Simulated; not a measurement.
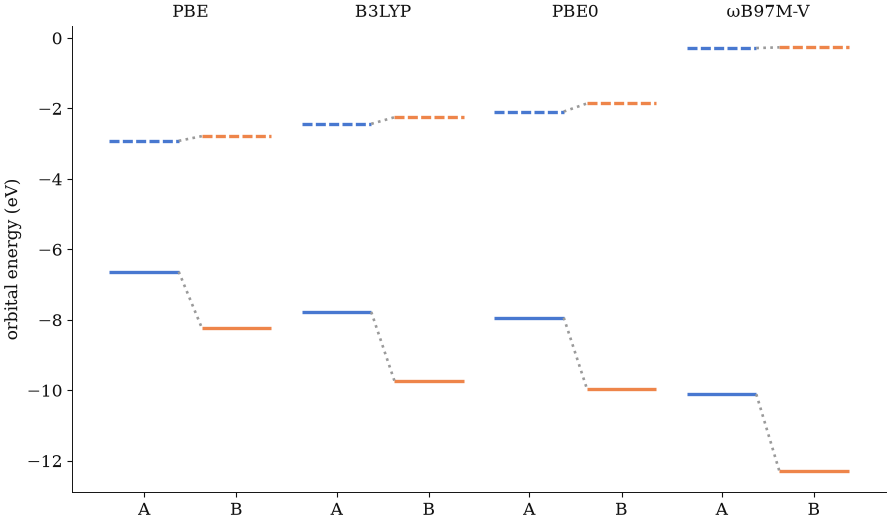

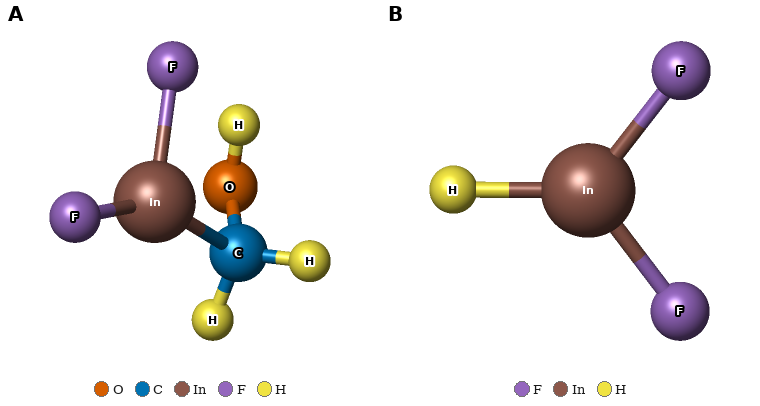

One change: A, CH₃F₂InO (SMILES O[CH2][In]([F])[F]), becomes B, InHF₂ (SMILES [F][InH][F]). CH₃O (bound through C) on In is replaced by H. HOMO (solid) and LUMO (dashed) computed in def2-TZVPP at PBE0-D4/def2-TZVP geometries, both minima by their frequencies, gas phase.

What does the change do to HOMO and LUMO?

PBE: the HOMO falls by 1.60 eV, the LUMO rises by 0.13 eV, and the separation goes from 3.71 to 5.44 eV. B3LYP: the HOMO falls by 1.95 eV, the LUMO rises by 0.19 eV, and the separation goes from 5.34 to 7.48 eV. PBE0: the HOMO falls by 2.01 eV, the LUMO rises by 0.23 eV, and the separation goes from 5.85 to 8.10 eV. ωB97M-V: the HOMO falls by 2.19 eV, the LUMO rises by 0.02 eV, and the separation goes from 9.83 to 12.03 eV.

Do the functionals agree on the effect?

They agree on the direction for both levels; the HOMO shift lies between −2.19 and −1.60 eV and the LUMO shift between 0.02 and 0.23 eV, while the separations themselves differ by up to 6.6 eV between functionals.

Caveats: core potentials past krypton; spin-orbit coupling is left out, and with In it can shift these values; one conformer of each flexible molecule.
